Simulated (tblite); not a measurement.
# Geometry relaxation, with input and output: C₅H₈AsGaO (part 1 of 4)

The run: geometry relaxation of C₅H₈AsGaO. Method and program: GFN2-xTB geometry optimisation, gas phase (tblite 0.8.0).

It belongs to a series of runs on one base structure; here: H on C replaced by ethynyl.

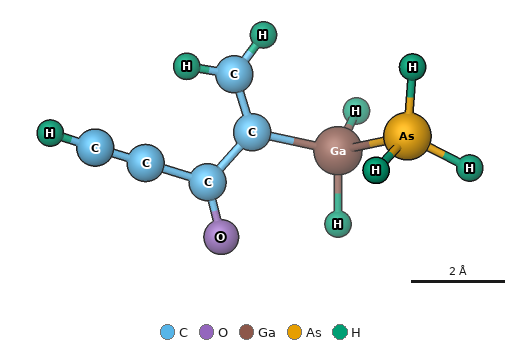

Figure 1. The input geometry (ball-and-stick view, seen at a tilt). Sticks mark near contacts. Bond lengths as drawn: As–Ga 2.45 Å, As–H 1.55 to 1.59 Å, C–C 1.19 to 1.46 Å, C–Ga 1.98 Å, C–H 1.06 to 1.09 Å, C–O 1.24 Å and Ga–H 1.60 to 1.62 Å.

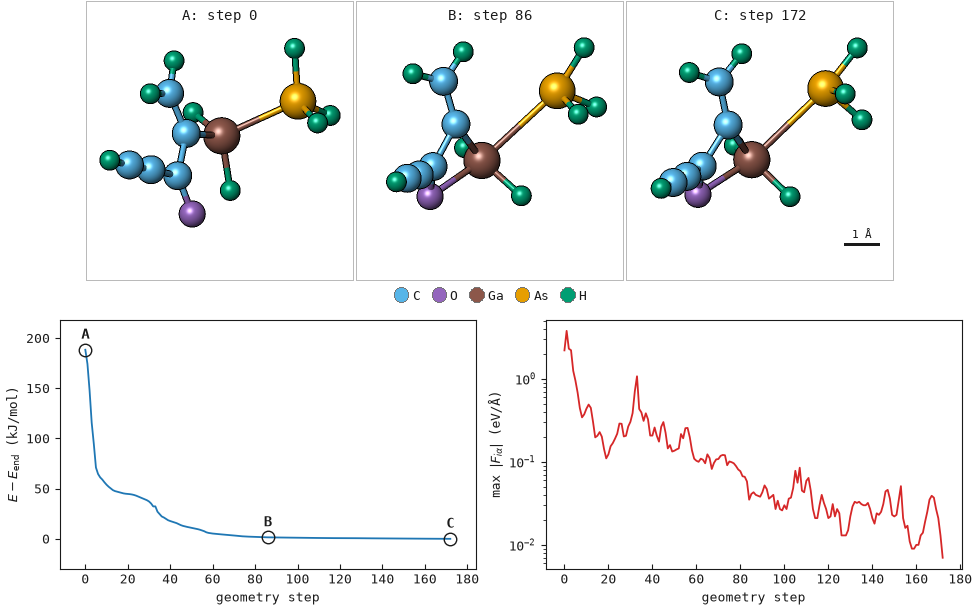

Figure 2. Frames of the relaxation (ball-and-stick view, seen at a tilt) above the curves, on which the letters mark them (steps are counted from 0).

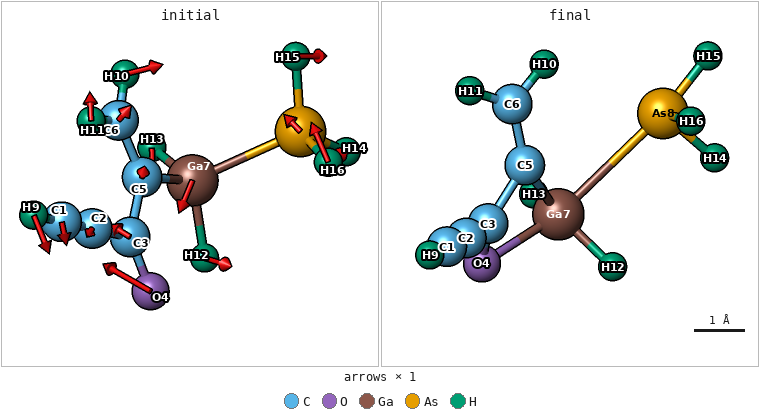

Figure 3. Before (left) and after (right) the relaxation, at one scale (ball-and-stick view, seen at a tilt). The red arrows give the displacements, at true length. The largest move after the best rigid fit is that of O4, 1.40 Å. Largest moves by element: O 1.40 Å, H 0.95 Å, Ga 0.79 Å, C 0.57 Å, As 0.53 Å. Distances before and after: O4–Ga7 3.185 → 2.113 Å, Ga7–As8 2.445 → 2.962 Å, As8–H16 1.591 → 1.493 Å, C5–Ga7 1.981 → 2.077 Å. New bonds form: O4–Ga7 (3.19 → 2.11 Å). Among the angles that change: Ga7–As8–H15 111.5° → 168.7°, C3–C5–Ga7 120.2° → 86.2°, H14–As8–H15 114.7° → 89.3°. The energy falls by 188.4 kJ/mol in 172 geometry steps. Largest force component: 2.2 eV/Å at the start, 0.007 eV/Å at the end. (Atoms are counted from 1 in the order of the input.)

The input that produced these results follows, with the program's output.

Input:
```
{"job": {"kind": "relax", "xc": "GFN2-xTB", "basis": "xTB"}, "charge": 0, "multiplicity": 1}
C     -3.639400    -0.424500     1.430600
C     -2.471300    -0.644700     1.337400
C     -1.035400    -0.912400     1.229400
O     -0.396000    -1.494100     2.121300
C     -0.404100    -0.444600    -0.000000
C     -1.152100     0.172400    -0.917600
Ga     1.532900    -0.733100    -0.296700
As     2.705300     1.403400    -0.096300
H     -4.683200    -0.236200     1.492400
H     -0.781900     0.549700    -1.842300
H     -2.210400     0.307900    -0.711500
H      2.015200    -1.644100     0.957000
H      1.789000    -1.480400    -1.687700
H      4.216500     1.134400     0.083400
H      2.352000     2.359400    -1.267800
H      2.155400     2.095900     1.226800
```

The first line tells a small driver script what to run in tblite; the rest is the geometry in Å.

Run as:
```bash
OMP_NUM_THREADS=1 python <driver script> task.json out
```

Output:
```
step      E/eV     max force
  0    -604.23021    2.339
  1    -604.37729    3.857
  2    -604.64981    2.961
  3    -604.98407    2.582
  4    -605.20262    1.779
  5    -605.44697    1.114
  6    -605.51355    0.741
  7    -605.54858    0.474
  8    -605.57111    0.452
  9    -605.59919    0.469
 10    -605.62430    0.464
 11    -605.64531    0.516
 12    -605.66337    0.470
 13    -605.68031    0.330
 14    -605.69034    0.245
 15    -605.69651    0.244
 16    -605.70244    0.243
 17    -605.70851    0.225
 18    -605.71397    0.177
 19    -605.71742    0.141
 20    -605.71946    0.142
 21    -605.72178    0.158
 22    -605.72532    0.191
 23    -605.73059    0.265
 24    -605.73792    0.270
 25    -605.74703    0.298
 26    -605.75651    0.290
 27    -605.76510    0.206
 28    -605.77381    0.240
 29    -605.78407    0.282
 30    -605.79736    0.320
 31    -605.81840    0.444
 32    -605.84880    0.822
 33    -605.84796    1.180
 34    -605.90276    0.562
 35    -605.92825    0.450
 36    -605.95208    0.353
 37    -605.96282    0.440
 38    -605.97637    0.372
 39    -605.99106    0.248
 40    -605.99946    0.287
 41    -606.00658    0.355
 42    -606.01312    0.278
 43    -606.02103    0.224
 44    -606.03147    0.372
 45    -606.04178    0.393
 46    -606.04951    0.289
 47    -606.05541    0.180
 48    -606.06025    0.187
 49    -606.06467    0.163
 50    -606.06869    0.154
 51    -606.07312    0.182
 52    -606.07807    0.181
 53    -606.08347    0.244
 54    -606.08934    0.200
 55    -606.09652    0.282
 56    -606.10443    0.289
 57    -606.11551    0.245
 58    -606.12181    0.154
 59    -606.12566    0.139
 60    -606.12865    0.121
 61    -606.13105    0.134
 62    -606.13316    0.137
 63    -606.13526    0.134
 64    -606.13715    0.133
 65    -606.13894    0.141
 66    -606.14070    0.122
 67    -606.14226    0.094
 68    -606.14406    0.119
 69    -606.14612    0.120
 70    -606.14842    0.115
 71    -606.15081    0.137
 72    -606.15317    0.169
 73    -606.15530    0.162
 74    -606.15721    0.137
 75    -606.15869    0.106
 76    -606.15980    0.107
 77    -606.16074    0.101
 78    -606.16165    0.095
 79    -606.16263    0.087
 80    -606.16373    0.089
 81    -606.16492    0.077
 82    -606.16601    0.080
 83    -606.16677    0.073
 84    -606.16720    0.044
 85    -606.16752    0.043
 86    -606.16787    0.047
 87    -606.16826    0.047
 88    -606.16863    0.045
 89    -606.16892    0.047
 90    -606.16915    0.044
 91    -606.16934    0.054
 92    -606.16953    0.049
 93    -606.16976    0.051
 94    -606.17007    0.051
 95    -606.17043    0.041
 96    -606.17074    0.039
 97    -606.17093    0.037
 98    -606.17106    0.031
 99    -606.17118    0.028
100    -606.17133    0.037
101    -606.17154    0.032
102    -606.17175    0.048
103    -606.17196    0.053
104    -606.17220    0.049
105    -606.17253    0.082
106    -606.17297    0.058
107    -606.17345    0.089
108    -606.17390    0.066
109    -606.17426    0.064
110    -606.17459    0.073
111    -606.17499    0.075
112    -606.17530    0.051
113    -606.17545    0.031
114    -606.17552    0.029
115    -606.17558    0.026
116    -606.17569    0.044
117    -606.17586    0.053
118    -606.17605    0.042
119    -606.17618    0.031
120    -606.17626    0.026
121    -606.17632    0.024
122    -606.17642    0.032
123    -606.17652    0.023
124    -606.17663    0.029
125    -606.17672    0.026
126    -606.17678    0.014
127    -606.17682    0.014
128    -606.17685    0.013
129    -606.17688    0.016
130    -606.17695    0.023
131    -606.17709    0.031
132    -606.17734    0.041
133    -606.17767    0.040
134    -606.17796    0.037
135    -606.17819    0.038
136    -606.17838    0.037
137    -606.17857    0.034
138    -606.17883    0.034
139    -606.17915    0.030
140    -606.17930    0.024
141    -606.17940    0.024
142    -606.17950    0.026
143    -606.17958    0.025
144    -606.17972    0.029
145    -606.17989    0.037
146    -606.18019    0.048
147    -606.18046    0.052
148    -606.18066    0.040
149    -606.18084    0.026
150    -606.18103    0.028
151    -606.18124    0.030
152    -606.18143    0.035
153    -606.18135    0.055
154    -606.18162    0.025
155    -606.18168    0.019
156    -606.18175    0.019
157    -606.18177    0.013
158    -606.18181    0.011
159    -606.18183    0.012
160    -606.18185    0.013
161    -606.18188    0.013
162    -606.18193    0.017
163    -606.18198    0.015
164    -606.18207    0.029
165    -606.18220    0.032
166    -606.18244    0.053
167    -606.18263    0.060
168    -606.18286    0.050
169    -606.18307    0.033
170    -606.18320    0.024
171    -606.18327    0.015
172    -606.18329    0.008
```

Trajectory as extended XYZ (Å, eV, eV/Å), 50 of the 173 frames kept, from step=0 to step=172:
```
16
Properties=species:S:1:pos:R:3:forces:R:3 step=0 energy=-604.23021
C    -3.6394   -0.4245    1.4306   -1.3540   0.2160   0.1130
C    -2.4713   -0.6447    1.3374    1.5900  -0.4580   0.1740
C    -1.0354   -0.9124    1.2294    0.1480  -0.8370   1.5530
O    -0.3960   -1.4941    2.1213   -1.0150   1.0260  -1.4590
C    -0.4041   -0.4446    0.0000    0.1790   0.5020  -0.4860
C    -1.1521    0.1724   -0.9176   -0.9130  -0.0100   0.5900
Ga    1.5329   -0.7331   -0.2967   -0.1540  -2.1960   0.7910
As    2.7053    1.4034   -0.0963   -0.6830  -0.5530   0.2730
H    -4.6832   -0.2362    1.4924    0.3990  -0.0610  -0.0020
H    -0.7819    0.5497   -1.8423    0.3610   0.1310  -0.4790
H    -2.2104    0.3079   -0.7115   -0.0850   0.1360  -0.3720
H     2.0152   -1.6441    0.9570    0.3720   0.4920  -0.5780
H     1.7890   -1.4804   -1.6877    0.1390   0.4770   0.1980
H     4.2165    1.1344    0.0834   -0.6760   1.0420  -0.0950
H     2.3520    2.3594   -1.2678    0.8040   0.1300   0.9180
H     2.1554    2.0959    1.2268    0.8870  -0.0370  -1.1410
16
Properties=species:S:1:pos:R:3:forces:R:3 step=4 energy=-605.20262
C    -3.6321   -0.4312    1.4319   -1.2050   0.2110   0.0860
C    -2.4663   -0.6683    1.3774    0.9660  -0.2130  -0.0520
C    -1.0622   -0.9047    1.2303    0.6220  -0.1850   0.4940
O    -0.4031   -1.4729    2.0966   -0.0860   0.2770  -0.7040
C    -0.4176   -0.4038   -0.0112   -0.5870  -0.0550  -0.0200
C    -1.1948    0.1952   -0.9235    0.0350  -0.0200   0.0410
Ga    1.4868   -0.9865   -0.2254   -1.1490   0.2580  -0.6720
As    2.6201    1.3117   -0.0814    0.0480  -0.7080  -0.6670
H    -4.6626   -0.2381    1.4934   -0.0460   0.0010   0.0410
H    -0.7642    0.5488   -1.8544   -0.1060   0.0100   0.0010
H    -2.2607    0.3316   -0.7517    0.1710   0.1410  -0.2390
H     2.0839   -1.6079    0.9198    0.9970  -0.7870   1.2450
H     1.8109   -1.4220   -1.6643    0.1520  -0.0010  -0.1830
H     4.1220    1.2790    0.0713   -0.3710   0.5260  -0.0350
H     2.4613    2.3753   -1.1394    0.3670   0.0580   0.4550
H     2.2709    2.1030    1.0890    0.1920   0.4890   0.2090
16
Properties=species:S:1:pos:R:3:forces:R:3 step=7 energy=-605.54858
C    -3.6418   -0.4348    1.4356   -0.0790   0.0030   0.0420
C    -2.4670   -0.6813    1.4025   -0.1270   0.0790   0.0990
C    -1.0627   -0.8913    1.2372   -0.0740  -0.0810   0.1220
O    -0.3719   -1.4676    2.0601    0.2620  -0.0300  -0.2670
C    -0.4699   -0.3922   -0.0163   -0.1820  -0.2020   0.0290
C    -1.2188    0.2120   -0.9371   -0.0720   0.0310  -0.1740
Ga    1.3741   -1.1296   -0.2078    0.0480  -0.1600   0.4440
As    2.5789    1.2173   -0.1192    0.1770   0.3670   0.0710
H    -4.6697   -0.2368    1.4987   -0.0980  -0.0100   0.0240
H    -0.7651    0.5484   -1.8613   -0.0860   0.0040  -0.0710
H    -2.2817    0.3633   -0.7964   -0.0020   0.2250  -0.1170
H     2.2021   -1.6456    0.9826    0.1620  -0.1550  -0.0380
H     1.8381   -1.3909   -1.6716    0.0110  -0.1280  -0.0850
H     4.0394    1.4047    0.0602    0.1760  -0.0470  -0.0270
H     2.5550    2.3911   -1.0309   -0.0160   0.1160  -0.1660
H     2.3534    2.1424    1.0223   -0.1020  -0.0120   0.1160
16
Properties=species:S:1:pos:R:3:forces:R:3 step=11 energy=-605.64531
C    -3.6652   -0.4344    1.4488    0.0920  -0.0140   0.0600
C    -2.4850   -0.6712    1.4433    0.0850  -0.0920   0.2620
C    -1.0823   -0.9028    1.2458    0.0090  -0.0160  -0.2800
O    -0.3091   -1.4789    1.9986   -0.2750   0.0010  -0.0060
C    -0.5299   -0.4296   -0.0349    0.1190  -0.0490  -0.1730
C    -1.2375    0.2130   -0.9614   -0.1570   0.0930  -0.0910
Ga    1.3537   -1.1859   -0.1220    0.0580   0.0060  -0.2240
As    2.6046    1.2656   -0.1186   -0.0450  -0.0540  -0.0160
H    -4.6979   -0.2385    1.5052    0.0610  -0.0230  -0.0060
H    -0.7808    0.5477   -1.8853    0.0410  -0.1000   0.0090
H    -2.2905    0.4301   -0.8363   -0.0610   0.1340  -0.0210
H     2.2791   -1.7035    1.0031    0.0890  -0.0770  -0.0370
H     1.8409   -1.4176   -1.6762   -0.1540  -0.0570   0.4890
H     4.0705    1.4265    0.0530    0.1020   0.0460   0.0210
H     2.5738    2.4301   -1.0478    0.0150   0.1170  -0.0250
H     2.3479    2.1582    1.0431    0.0200   0.0860   0.0360
16
Properties=species:S:1:pos:R:3:forces:R:3 step=14 energy=-605.69034
C    -3.6645   -0.4362    1.4643    0.1560  -0.0300   0.0540
C    -2.4841   -0.6773    1.4936    0.0180   0.0280  -0.1970
C    -1.0924   -0.9115    1.2179   -0.1360   0.0470   0.0210
O    -0.3126   -1.4850    1.9647    0.0450  -0.1350   0.0180
C    -0.5526   -0.4493   -0.0709   -0.0430  -0.0310  -0.0660
C    -1.2592    0.2217   -0.9812   -0.0570   0.0070   0.0290
Ga    1.3534   -1.2238   -0.0989   -0.1760   0.1650   0.0410
As    2.6110    1.2858   -0.1172    0.1160   0.0410  -0.0930
H    -4.6991   -0.2434    1.5087    0.0830  -0.0290   0.0630
H    -0.7831    0.5352   -1.8990    0.0060  -0.0030  -0.1120
H    -2.3075    0.4820   -0.8587    0.1190   0.0160   0.0210
H     2.3263   -1.7373    0.9996   -0.0220  -0.0120  -0.0430
H     1.8224   -1.4380   -1.6125   -0.0320  -0.1260   0.1440
H     4.0946    1.4468    0.0519   -0.1410   0.0300   0.0140
H     2.5878    2.4641   -1.0546    0.0110  -0.0390   0.1220
H     2.3520    2.1753    1.0508    0.0520   0.0730  -0.0150
16
Properties=species:S:1:pos:R:3:forces:R:3 step=18 energy=-605.71397
C    -3.6522   -0.4393    1.4837   -0.1150   0.0200   0.0080
C    -2.4741   -0.6765    1.4842    0.0240  -0.0110  -0.0270
C    -1.0988   -0.9185    1.2047    0.1350  -0.0760  -0.0720
O    -0.3141   -1.5091    1.9380    0.0080  -0.0160  -0.0770
C    -0.5767   -0.4652   -0.0946    0.0600   0.0690   0.0410
C    -1.2687    0.2286   -0.9983    0.0760  -0.0030  -0.0550
Ga    1.3233   -1.2148   -0.0676    0.0680  -0.0390   0.0960
As    2.6250    1.3010   -0.1260   -0.1430  -0.0460   0.0940
H    -4.6841   -0.2520    1.5262   -0.0530   0.0090   0.0800
H    -0.7884    0.5253   -1.9239   -0.0490  -0.0210   0.0140
H    -2.3031    0.5182   -0.8660   -0.0390   0.0330   0.0050
H     2.3424   -1.7557    0.9874   -0.1080   0.0750  -0.0070
H     1.8064   -1.4789   -1.5533   -0.0090  -0.1010  -0.0340
H     4.0891    1.4670    0.0551    0.1050   0.0240   0.0200
H     2.5994    2.4822   -1.0373    0.0090   0.0890  -0.0370
H     2.3672    2.1967    1.0462    0.0330  -0.0070  -0.0490
16
Properties=species:S:1:pos:R:3:forces:R:3 step=21 energy=-605.72178
C    -3.6519   -0.4400    1.4914    0.0580  -0.0210   0.0010
C    -2.4721   -0.6771    1.4747   -0.0550  -0.0370  -0.0030
C    -1.0945   -0.9260    1.1920   -0.0830   0.0530  -0.0270
O    -0.3115   -1.5228    1.9216    0.0120  -0.0410  -0.0610
C    -0.5749   -0.4617   -0.1008    0.0730   0.0770  -0.0280
C    -1.2679    0.2304   -1.0059   -0.0440   0.0210   0.0430
Ga    1.3198   -1.2137   -0.0482    0.0030  -0.0460  -0.1250
As    2.6193    1.3052   -0.1207    0.0660   0.0360  -0.0500
H    -4.6845   -0.2540    1.5432   -0.0120   0.0120   0.0730
H    -0.7944    0.5205   -1.9344    0.0000   0.0100  -0.0290
H    -2.3013    0.5326   -0.8675    0.0380  -0.0280  -0.0120
H     2.3343   -1.7518    0.9830    0.0220   0.0250   0.1540
H     1.7989   -1.5073   -1.5353   -0.0150  -0.0750  -0.0070
H     4.0954    1.4742    0.0586   -0.0530  -0.0160  -0.0030
H     2.6028    2.4959   -1.0346   -0.0020  -0.0170   0.0180
H     2.3751    2.2045    1.0414   -0.0060   0.0480   0.0580
```

Run time: the GFN2-xTB geometry optimisation behind this (16 atoms in its input) took 1.9 s (wall time) on one thread of Intel Xeon at 2.7 GHz, with a peak memory of 0.18 GiB. The host was shared, so the time is rough.
